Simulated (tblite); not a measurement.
## Geometry relaxation, with input and output: BBr$_{2}$

- system: BBr$_{2}$, multiplicity 2
- method: GFN2-xTB geometry optimisation, gas phase (tblite 0.8.0)

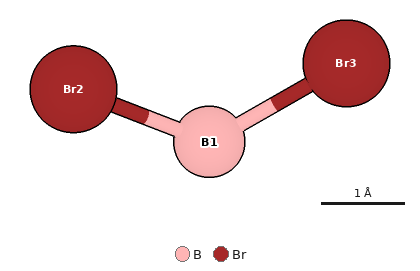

Fig. 1: The input geometry (ball-and-stick view, seen at a tilt; atoms are numbered from 1 in the order of the input). Bond lengths as drawn: B–Br 1.92 to 1.93 Å.

The input
```
{"job": {"kind": "relax", "xc": "GFN2-xTB", "basis": "xTB"}, "charge": 0, "multiplicity": 2}
B      1.096000     0.687200     0.046600
Br     1.823200     2.454400    -0.119900
Br     2.259900    -0.812500     0.402600
```

The first line tells a small driver script what to run in tblite; the rest is the geometry in Å.

Machine: 1 CPU thread, shared host.

Command:
```bash
OMP_NUM_THREADS=1 python <driver script> task.json out
```

What the program printed
```
step      E/eV     max force
  0    -254.92749    1.165
  1    -254.97158    0.779
  2    -255.00072    0.189
  3    -255.00195    0.044
  4    -255.00199    0.027
  5    -255.00207    0.033
  6    -255.00214    0.031
  7    -255.00218    0.015
  8    -255.00219    0.004
```

Trajectory as extended XYZ (Å, eV, eV/Å), 9 frames, from step=0 to step=8
```
3
Properties=species:S:1:pos:R:3:forces:R:3 step=0 energy=-254.92749
B     1.0960    0.6872    0.0466    1.1550   0.0740   0.1290
Br    1.8232    2.4544   -0.1199   -0.4330  -0.9230   0.0810
Br    2.2599   -0.8125    0.4026   -0.7220   0.8500  -0.2090
3
Properties=species:S:1:pos:R:3:forces:R:3 step=1 energy=-254.97158
B     1.1125    0.6882    0.0484    0.7730   0.0310   0.0890
Br    1.8170    2.4412   -0.1187   -0.2860  -0.6010   0.0520
Br    2.2496   -0.8003    0.3996   -0.4870   0.5700  -0.1410
3
Properties=species:S:1:pos:R:3:forces:R:3 step=2 energy=-255.00072
B     1.1455    0.6896    0.0522   -0.1300  -0.0040  -0.0150
Br    1.8048    2.4156   -0.1165    0.0390   0.1650  -0.0190
Br    2.2288   -0.7760    0.3936    0.0910  -0.1620   0.0340
3
Properties=species:S:1:pos:R:3:forces:R:3 step=3 energy=-255.00195
B     1.1401    0.6894    0.0516    0.0440  -0.0010   0.0050
Br    1.8067    2.4205   -0.1170   -0.0210   0.0110  -0.0040
Br    2.2323   -0.7808    0.3947   -0.0230  -0.0100  -0.0010
3
Properties=species:S:1:pos:R:3:forces:R:3 step=4 energy=-255.00199
B     1.1410    0.6894    0.0517    0.0270   0.0010   0.0030
Br    1.8063    2.4205   -0.1170   -0.0160   0.0210  -0.0050
Br    2.2318   -0.7807    0.3946   -0.0110  -0.0220   0.0020
3
Properties=species:S:1:pos:R:3:forces:R:3 step=5 energy=-255.00207
B     1.1428    0.6894    0.0519    0.0030   0.0060   0.0000
Br    1.8053    2.4211   -0.1172   -0.0070   0.0260  -0.0050
Br    2.2309   -0.7814    0.3946    0.0040  -0.0320   0.0050
3
Properties=species:S:1:pos:R:3:forces:R:3 step=6 energy=-255.00214
B     1.1449    0.6896    0.0521   -0.0110   0.0090  -0.0030
Br    1.8041    2.4225   -0.1176    0.0000   0.0190  -0.0030
Br    2.2300   -0.7830    0.3947    0.0120  -0.0280   0.0050
3
Properties=species:S:1:pos:R:3:forces:R:3 step=7 energy=-255.00218
B     1.1461    0.6898    0.0522   -0.0090   0.0070  -0.0020
Br    1.8033    2.4239   -0.1179    0.0010   0.0050  -0.0010
Br    2.2297   -0.7846    0.3949    0.0080  -0.0120   0.0030
3
Properties=species:S:1:pos:R:3:forces:R:3 step=8 energy=-255.00219
B     1.1461    0.6900    0.0522   -0.0020   0.0030  -0.0010
Br    1.8032    2.4243   -0.1179    0.0000   0.0000   0.0000
Br    2.2298   -0.7851    0.3950    0.0020  -0.0020   0.0010
```

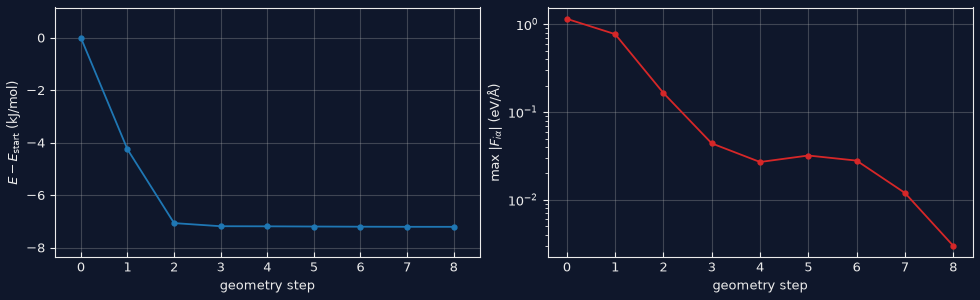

Fig. 2: Progress of the relaxation, step by step (steps are counted from 0).

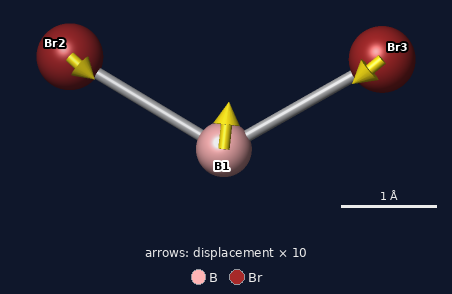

Fig. 3: The starting structure with the displacements as yellow arrows, magnified 10 times (ball-and-stick view, seen at a tilt). The two geometries are laid on each other by the best rigid fit. The largest move after the best rigid fit is that of B1, 0.050 Å. Largest moves by element: B 0.050 Å, Br 0.041 Å. Among the contacts that change: B1–Br3 1.931 → 1.862 Å, B1–Br2 1.918 → 1.862 Å. Among the angles that change: Br2–B1–Br3 120.2° → 123.3°. Over 8 geometry steps the energy falls by 7.21 kJ/mol. The largest force component goes from 1.2 to 0.003 eV/Å. (Atoms are counted from 1 in the order of the input.)

Results in brief

```json
{"quantity": "outcome", "value": "converged"}
{"quantity": "total energy", "value": "−255.0022 eV"}
{"quantity": "peak memory", "value": "0.61 GiB"}
```

Run time: the GFN2-xTB geometry optimisation behind this (3 atoms in its input) took 0.02 s on one thread of Arm Neoverse V2. The machine was shared, so the time is rough.
